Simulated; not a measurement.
## Electronic structure of C$_{4}$H$_{8}$AlN (SMILES C[CH2][Al]([CH3])[C]#N) in real space

The calculation's input:

```
crystal:
  periodic: [false, false, false]
  atoms:
    - {symbol: C, position_ang: [-0.281638, -0.903147, 2.346066]}
    - {symbol: C, position_ang: [-0.254559, 0.384527, 1.522415]}
    - {symbol: C, position_ang: [1.645951, 2.163909, -0.814079]}
    - {symbol: C, position_ang: [2.605596, -0.795601, 0.316831]}
    - {symbol: Al, position_ang: [1.279001, 0.645415, 0.342016]}
    - {symbol: "N", position_ang: [3.383250, -1.659636, 0.313157]}
    - {symbol: H, position_ang: [-1.180392, -0.970795, 2.980305]}
    - {symbol: H, position_ang: [-0.266931, -1.799226, 1.705948]}
    - {symbol: H, position_ang: [0.592436, -0.982394, 3.011412]}
    - {symbol: H, position_ang: [-1.163469, 0.464958, 0.894858]}
    - {symbol: H, position_ang: [-0.312200, 1.271813, 2.182262]}
    - {symbol: H, position_ang: [2.609230, 2.631529, -0.547875]}
    - {symbol: H, position_ang: [1.743276, 1.840145, -1.864348]}
    - {symbol: H, position_ang: [0.868543, 2.941940, -0.769726]}
basis:
  gaussian:
    orbitals: def2-SVPD
total_charge: 0
hamiltonian:
  xc: pbe0
output:
  forces: true
  orbitals: {seedname: orbitals}
```

Run with:

```sh
dft run input.yaml --threads 2 --pin off --max-ram 5220MiB --events-out events.jsonl --progress --plain --runs-dir runs
```

Geometry: PBE0-D3(BJ)/def2-SVP.

Method: isolated molecule in a Gaussian basis; Kohn-Sham density functional theory, functional PBE0.

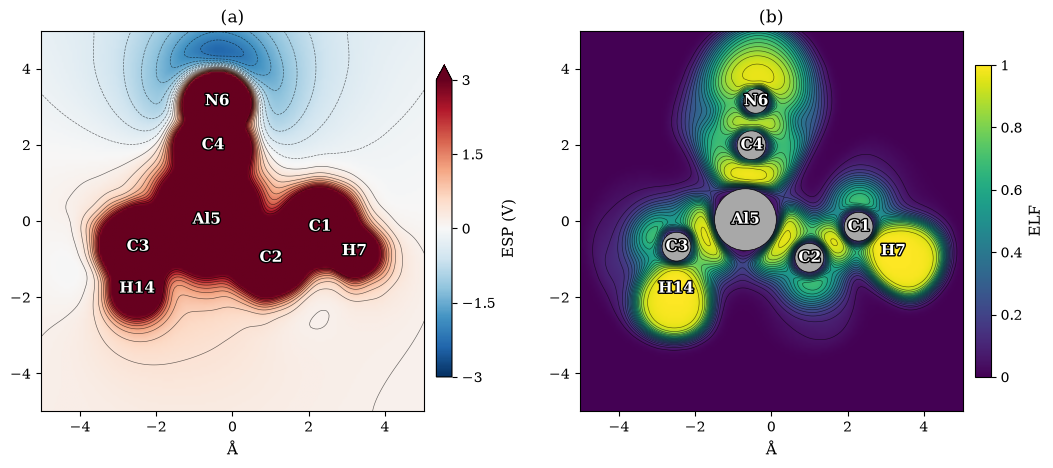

Figure 1. (a) molecular electrostatic potential; (b) electron localisation function on the plane of atoms C2, Al5 and C4. Grey discs cover the atomic cores in the ELF map.

Read the bonding off the picture.

Atoms in the plane: C, Al, N and H. C–N (1.16 Å): the ELF peaks at about 0.90 between the atoms (a short, multiple covalent bond). C–C (1.53 Å): the ELF peaks at about 0.95 between the atoms: a shared electron pair. C–Al (1.94 Å): the ELF peaks at about 0.95 between the atoms (a shared but strongly polarised pair). C–H (1.10 Å): the ELF climbs to about 1 towards the hydrogen, as it does in any bond to H; a covalent bond by its length. The ELF also peaks beside N6, away from the bonds: lone-pair regions. In this plane, outside the dense part of the molecule, the potential is most negative (−2.4 V) near N6.

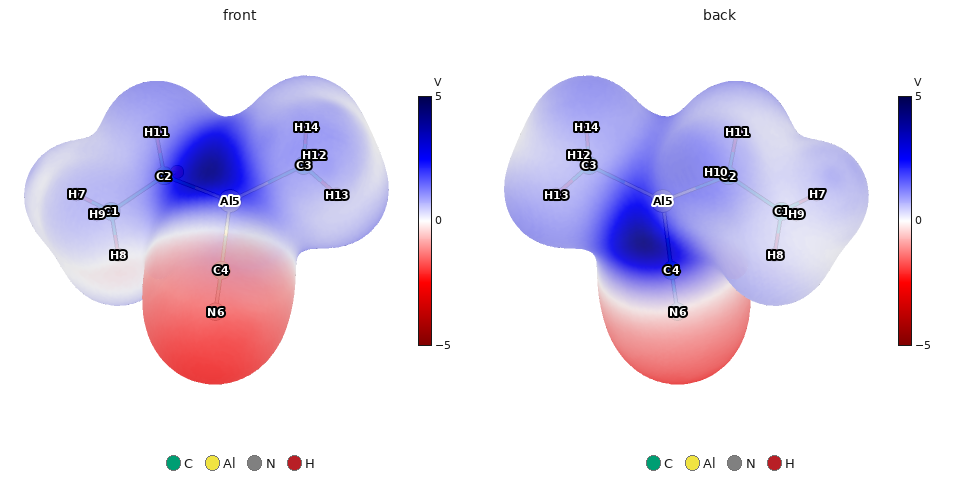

Figure 2. The electrostatic potential painted on the density surface at 0.002 e/bohr³, seen from the front and from behind; red is negative and blue positive.

Where is the surface potential most negative and most positive?

The most negative region (about −1.9 V) lies over N6, the most positive (about +4.0 V) over Al5. N6 is a likely acceptor of a hydrogen bond.

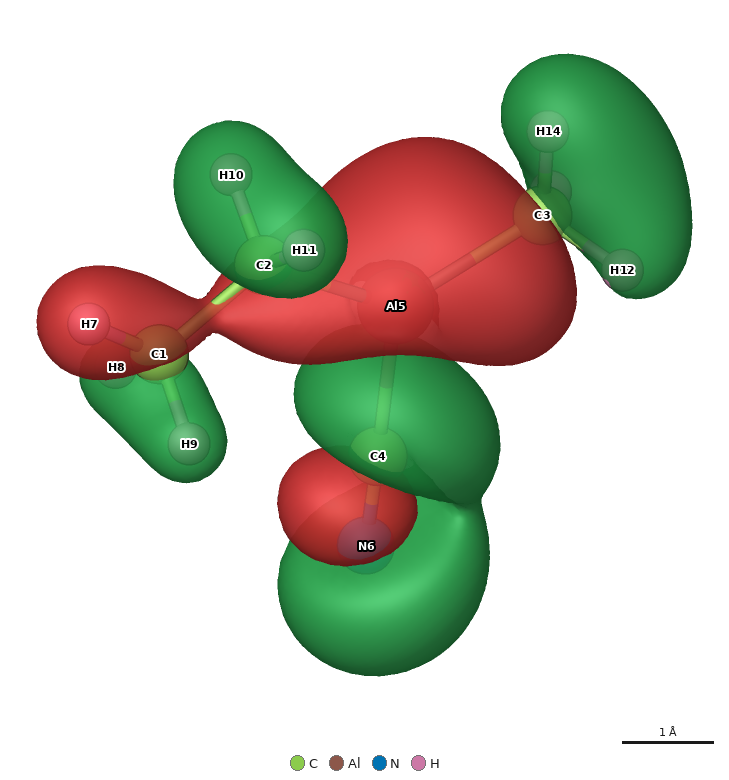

Figure 3. The HOMO−1 at ±0.06 Å⁻³ᐟ² (green and red are the two phases), seen at a tilt.

Where does this orbital lie, and at what energy?

By Hirshfeld shares it lies mainly on C3 (about 25 %), N6 (about 20 %), Al5 (about 15 %) and C4 (about 15 %). Its energy is −9.17 eV.

Timing: the run behind this (14 atoms in its input) took 16 s of wall time on 2 threads of AMD EPYC (Zen 3). The host was shared with other jobs. The program was a development build.
